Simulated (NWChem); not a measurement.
# the pair CH3AlO···CS2, step by step

Aim: the energy (singlet C2H3AlOS2, TPSS-D3(BJ)/6-31+G*), then the energy (singlet CH3AlO, TPSS-D3(BJ)/6-31+G*), then the energy (singlet CS2, TPSS-D3(BJ)/6-31+G*), then a single-point energy (singlet CH3AlO, TPSS-D3(BJ)/6-31+G*), then a single-point energy (singlet CS2, TPSS-D3(BJ)/6-31+G*) of C2H3AlOS2 and its partners. 

The results are computed with NWChem 7.3.0.

## 1. The structure to begin with

C2H3AlOS2 has 9 atoms, charge 0, and is taken as a singlet. The two molecules were placed rigidly side by side, at 1 times their contact distance; the pair isn't optimised.

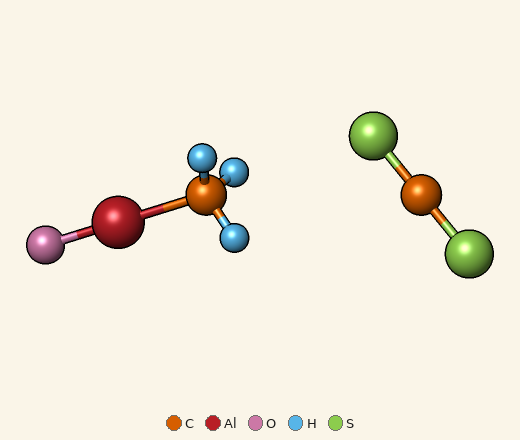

The structure, seen from a chosen angle (carbon orange, aluminium red, oxygen pink, hydrogen blue, sulfur green).

## 2. A single-point energy at TPSS-D3(BJ)/6-31+G(d) (spherical functions) (run 1)

test.nw

```
start test
title "C2H3AlOS2"
memory stack 880 mb heap 220 mb global 1100 mb
geometry noautosym nocenter noautoz
   C       -0.412520       0.498220      -0.315400
   Al       0.696680      -0.841380       0.532500
   O        1.611680      -1.946280       1.232100
   H        0.065180       1.479120      -0.263900
   H       -1.383620       0.560920       0.180800
   H       -0.577420       0.249420      -1.366100
   S       -5.203180       0.742470      -3.012050
   C       -4.706940       1.138180      -1.599770
   S       -4.210700       1.533890      -0.187490
end
basis spherical bse
   * library 6-31+G*
end
dft
   xc xtpss03 ctpss03
   mult 1
   disp vdw 4
   grid fine
   convergence energy 1e-08
   iterations 100
   mulliken
   print low
end
task dft energy
```

Command:

```console
nwchem test.nw > test.out
```

What it wrote:

```text
[...]
 d= 0,ls=0.0,diis     1  -1191.8141296838 -1.49D+03  6.37D-02  2.00D+00     5.2
[...]
 d= 0,ls=0.5,diis    31  -1192.1050040735 -6.60D-09  1.33D-06  5.73D-09   141.8
         Total DFT energy =    -1192.105004077155
      One electron energy =    -2235.822095955821
           Coulomb energy =      837.370181382537
    Exchange-Corr. energy =      -90.649147605187
 Nuclear repulsion energy =      297.005222442406
    Dispersion correction =       -0.009164341090
[...]
      Total Density - Mulliken Population Analysis
     ---------------------------------------------
    Atom       Charge   Shell Charges
 -----------   ------   -------------------------------------------------------
    1 C    6     6.97   2.00  0.66  2.11  0.74  1.24  0.13  0.08  0.02
    2 Al  13    12.32   2.00  2.00  5.96  0.81  1.07  0.13  0.18 -0.05  0.05  0.18
    3 O    8     8.45   2.00  0.93  2.78  1.03  1.72 -0.24  0.22  0.01
    4 H    1     0.76   0.52  0.24
    5 H    1     0.76   0.52  0.24
    6 H    1     0.76   0.52  0.24
    7 S   16    16.12   2.00  2.00  5.97  1.37  3.01  0.57  0.94  0.21 -0.01  0.06
    8 C    6     5.80   2.00  0.73  1.91  0.63  0.75 -0.05 -0.21  0.05
    9 S   16    16.07   2.00  2.00  5.96  1.37  3.02  0.57  0.96  0.16 -0.03  0.06
[...]
```

Wall time 2.5 min (1 thread of Intel Xeon Platinum 8375C at 2.90GHz (Ice Lake), shared host); peak memory 0.13 GiB.

## 3. CH3AlO: the energy at TPSS-D3(BJ)/6-31+G(d) (spherical functions) (run 2)

work.nw

```
start work
title "CH3AlO TPSS"
memory stack 880 mb heap 220 mb global 1100 mb
charge 0
geometry noautosym nocenter noautoz
C       -0.412520       0.498220      -0.315400
Al       0.696680      -0.841380       0.532500
O        1.611680      -1.946280       1.232100
H        0.065180       1.479120      -0.263900
H       -1.383620       0.560920       0.180800
H       -0.577420       0.249420      -1.366100
end
basis spherical bse
* library 6-31+G*
end
dft
xc xtpss03 ctpss03
disp vdw 4
grid fine
convergence energy 1e-08
iterations 100
mulliken
print low
end
task dft
```

Command:

```console
nwchem work.nw > work.out
```

What it wrote:

```text
[...]
 d= 0,ls=0.0,diis     1   -357.3662983752 -4.41D+02  1.06D-01  1.48D+00     1.6
[...]
 d= 0,ls=0.0,diis    12   -357.5874757126 -9.64D-09  1.04D-07  1.93D-10    13.9
         Total DFT energy =     -357.587475712622
      One electron energy =     -660.877740848381
           Coulomb energy =      253.211948143594
    Exchange-Corr. energy =      -33.827285449315
 Nuclear repulsion energy =       83.909559255682
    Dispersion correction =       -0.003956814203
[...]
      Total Density - Mulliken Population Analysis
     ---------------------------------------------
    Atom       Charge   Shell Charges
 -----------   ------   -------------------------------------------------------
    1 C    6     6.93   2.00  0.66  2.11  0.74  1.24  0.11  0.05  0.02
    2 Al  13    12.34   2.00  2.00  5.96  0.80  1.07  0.14  0.18 -0.04  0.04  0.18
    3 O    8     8.45   2.00  0.93  2.78  1.03  1.71 -0.24  0.22  0.01
    4 H    1     0.76   0.52  0.24
    5 H    1     0.76   0.52  0.24
    6 H    1     0.76   0.52  0.24
[...]
```

Run time: 14 s. Hardware: 1 thread of Intel Xeon Platinum 8375C at 2.90GHz (Ice Lake), shared host; peak memory 0.12 GiB.

## 4. CS2: a single-point energy at TPSS-D3(BJ)/6-31+G(d) (spherical functions) (run 3)

sp.nw

```
START sp
memory total 2200 mb

GEOMETRY units angstrom noautosym nocenter noautoz
  S     -5.203180     0.742470    -3.012050
  C     -4.706940     1.138180    -1.599770
  S     -4.210700     1.533890    -0.187490
END

BASIS spherical bse
  * library 6-31+G*
END

DFT
  xc xtpss03 ctpss03
  disp vdw 4
  grid fine
  convergence energy 1e-08
  iterations 100
  mulliken
  noprint "final vectors analysis"
END

TASK dft energy
```

Command:

```console
nwchem sp.nw > sp.out
```

What it wrote:

```text
[...]
          Wavefunction type:  closed shell.
          No. of atoms     :     3
          No. of electrons :    38
[...]
          Charge           :     0
          Spin multiplicity:     1
[...]
          AO basis - number of functions:    62
[...]
              XC Information
              --------------
                  TPSS metaGGA Exchange Functional  1.000
             TPSS03 metaGGA Correlation Functional  1.000
[...]
 d= 0,ls=0.0,diis     1   -834.4467094218 -9.44D+02  2.71D-02  5.16D-01     1.2
[...]
 d= 0,ls=0.0,diis     8   -834.5160510469 -4.35D-11  1.14D-06  4.25D-10     7.0
         Total DFT energy =     -834.516051046910
      One electron energy =    -1367.896778225779
           Coulomb energy =      480.838218957232
    Exchange-Corr. energy =      -56.820176513565
 Nuclear repulsion energy =      109.366200787856
    Dispersion correction =       -0.003516052654
[...]
      Total Density - Mulliken Population Analysis
     ---------------------------------------------
    Atom       Charge   Shell Charges
 -----------   ------   -------------------------------------------------------
    1 S   16    16.11   2.00  2.00  5.97  1.37  3.01  0.57  0.95  0.19 -0.01  0.06
    2 C    6     5.78   2.00  0.73  1.91  0.62  0.75 -0.07 -0.21  0.05
    3 S   16    16.11   2.00  2.00  5.97  1.37  3.01  0.57  0.95  0.19 -0.01  0.06
[...]
```

Wall time 7.8 s (1 thread of Intel Xeon Platinum 8375C at 2.90GHz (Ice Lake), shared host); peak memory 0.12 GiB.

## 5. CH3AlO among ghost functions: the energy at TPSS-D3(BJ)/6-31+G(d) (spherical functions, with ghost functions) (run 4)

ch3alo.nw

```
start ch3alo
title "CH3AlO"
memory total 2200 mb
charge 0

geometry units angstrom noautosym nocenter noautoz
   C     -0.412520     0.498220    -0.315400
   Al     0.696680    -0.841380     0.532500
   O      1.611680    -1.946280     1.232100
   H      0.065180     1.479120    -0.263900
   H     -1.383620     0.560920     0.180800
   H     -0.577420     0.249420    -1.366100
   bqS     -5.203180     0.742470    -3.012050
   bqC     -4.706940     1.138180    -1.599770
   bqS     -4.210700     1.533890    -0.187490
end

basis "ao basis" spherical bse
   C library 6-31+G*
   Al library 6-31+G*
   O library 6-31+G*
   H library 6-31+G*
   bqS library S 6-31+G*
   bqC library C 6-31+G*
end

dft
   xc xtpss03 ctpss03
   disp vdw 4
   grid fine
   convergence energy 1e-08
   iterations 100
   mulliken
   print low
end

task dft energy
```

Command:

```console
nwchem ch3alo.nw > ch3alo.out
```

What it wrote:

```text
[...]
 d= 0,ls=0.0,diis     1   -357.3663537335 -4.41D+02  6.47D-02  1.49D+00     4.8
[...]
 d= 0,ls=0.0,diis    12   -357.5875521564 -9.01D-09  5.23D-08  1.81D-10    49.6
         Total DFT energy =     -357.587552156364
      One electron energy =     -660.876196559475
           Coulomb energy =      253.210086659178
    Exchange-Corr. energy =      -33.827044697546
 Nuclear repulsion energy =       83.909559255682
    Dispersion correction =       -0.003956814203
[...]
      Total Density - Mulliken Population Analysis
     ---------------------------------------------
    Atom       Charge   Shell Charges
 -----------   ------   -------------------------------------------------------
    1 C    6     6.97   2.00  0.66  2.11  0.75  1.24  0.13  0.07  0.02
    2 Al  13    12.31   2.00  2.00  5.96  0.81  1.07  0.13  0.18 -0.05  0.05  0.18
    3 O    8     8.44   2.00  0.93  2.78  1.03  1.72 -0.24  0.22  0.01
    4 H    1     0.76   0.52  0.24
    5 H    1     0.76   0.52  0.24
    6 H    1     0.76   0.52  0.24
    7 X    0    -0.00  -0.00 -0.00 -0.00 -0.00 -0.00 -0.00 -0.00 -0.00 -0.00 -0.00
    8 X    0    -0.01  -0.00 -0.00 -0.00 -0.00  0.00  0.00 -0.01 -0.00
    9 X    0     0.01  -0.00 -0.00 -0.00 -0.00  0.00  0.00  0.00  0.01 -0.00  0.00
[...]
```

Run time: 50 s. Hardware: 1 thread of Intel Xeon Platinum 8375C at 2.90GHz (Ice Lake), shared host; peak memory 0.13 GiB.

## 6. CS2 among ghost functions: the energy at TPSS-D3(BJ)/6-31+G(d) (spherical functions, with ghost functions) (run 5)

geom.nw

```
start geom
memory total 2200 mb
geometry units atomic noautosym nocenter noautoz
  S  -9.83258518  1.40306496 -5.69194957
  C  -8.89482749  2.15084848 -3.02312716
  S  -7.95706979  2.89863201 -0.35430475
  bqC     -0.779550     0.941499    -0.596020
  bqAl     1.316534    -1.589978     1.006279
  bqO      3.045634    -3.677936     2.328332
  bqH      0.123172     2.795132    -0.498699
  bqH     -2.614663     1.059985     0.341662
  bqH     -1.091166     0.471335    -2.581555
end
basis spherical bse
  S library 6-31+G*
  C library 6-31+G*
  bqC library C 6-31+G*
  bqAl library Al 6-31+G*
  bqO library O 6-31+G*
  bqH library H 6-31+G*
end
dft
  xc xtpss03 ctpss03
  disp vdw 4
  grid fine
  convergence energy 1e-08
  iterations 100
  mulliken
  print low
end
task dft energy
```

Command:

```console
nwchem geom.nw > geom.out
```

What it wrote:

```text
[...]
 d= 0,ls=0.0,diis     1   -834.4468230813 -9.44D+02  1.35D-02  5.17D-01     4.5
[...]
 d= 0,ls=0.0,diis    10   -834.5161580422 -2.83D-10  1.17D-07  1.35D-10    40.5
         Total DFT energy =     -834.516158042187
      One electron energy =    -1367.893021083110
           Coulomb energy =      480.833754381093
    Exchange-Corr. energy =      -56.819568208728
 Nuclear repulsion energy =      109.366192921118
    Dispersion correction =       -0.003516052560
[...]
      Total Density - Mulliken Population Analysis
     ---------------------------------------------
    Atom       Charge   Shell Charges
 -----------   ------   -------------------------------------------------------
    1 S   16    16.13   2.00  2.00  5.97  1.37  3.01  0.57  0.95  0.21 -0.01  0.06
    2 C    6     5.80   2.00  0.73  1.91  0.63  0.75 -0.06 -0.21  0.05
    3 S   16    16.06   2.00  2.00  5.96  1.37  3.01  0.57  0.95  0.16 -0.02  0.06
    4 X    0     0.00  -0.00 -0.00 -0.00  0.00  0.00 -0.00  0.00  0.00
    5 X    0     0.00  -0.00 -0.00 -0.00 -0.00 -0.00 -0.00  0.00  0.00  0.00 -0.00
    6 X    0     0.00   0.00  0.00 -0.00 -0.00  0.00  0.00  0.00 -0.00
    7 X    0    -0.00  -0.00 -0.00
    8 X    0    -0.00   0.00 -0.00
    9 X    0     0.00  -0.00  0.00
[...]
```

Run time: 42 s. Hardware: 1 thread of Intel Xeon Platinum 8375C at 2.90GHz (Ice Lake), shared host; peak memory 0.13 GiB.

## 7. Results

| quantity | value |
| --- | --- |
| run 1, TPSS-D3(BJ)/6-31+G*: total energy | -1192.10500 Eh |
| run 1, TPSS-D3(BJ)/6-31+G*: dispersion energy | -24.06 kJ/mol |
| CH3AlO: total energy | -357.58748 Eh |
| CH3AlO: dispersion energy | -10.39 kJ/mol |
| CS2: total energy | -834.51605 Eh |
| CS2: dipole moment | 0.00 D |
| CS2: dispersion energy | -9.23 kJ/mol |
| CH3AlO among ghost functions: total energy | -357.58755 Eh |
| CH3AlO among ghost functions: dispersion energy | -10.39 kJ/mol |
| CS2 among ghost functions: total energy | -834.51616 Eh |
| CS2 among ghost functions: dispersion energy | -9.23 kJ/mol |
| interaction energy of the rigid parts CH3AlO and CS2 (parts in their own basis; closest atoms 3.01 Å apart) | -0.040 eV |
| interaction energy of the rigid parts CH3AlO and CS2 (parts in the whole basis, counterpoise; closest atoms 3.01 Å apart) | -0.035 eV |

**Reading.** The interaction energy of the rigid parts CH3AlO and CS2 (parts in their own basis; closest atoms 3.01 Å apart) is −0.04 eV (−3.9 kJ/mol): the parts attract. Without counterpoise this holds the superposition error of the basis. The interaction energy of the rigid parts CH3AlO and CS2 (parts in the whole basis, counterpoise; closest atoms 3.01 Å apart) is −0.04 eV (−0.8 kcal/mol): the parts attract. The basis-set superposition error is 0.5 kJ/mol. Mulliken charges (run 1, TPSS-D3(BJ)/6-31+G*) run from -0.97 on C1 to +0.68 on Al2; in a basis this large or diffuse they mean little. Mulliken charges (CH3AlO) run from -0.93 on C1 to +0.66 on Al2; in a basis this large or diffuse they mean little. Mulliken charges (CS2) run from -0.11 on S1 to +0.22 on C2; in a basis this large or diffuse they mean little.
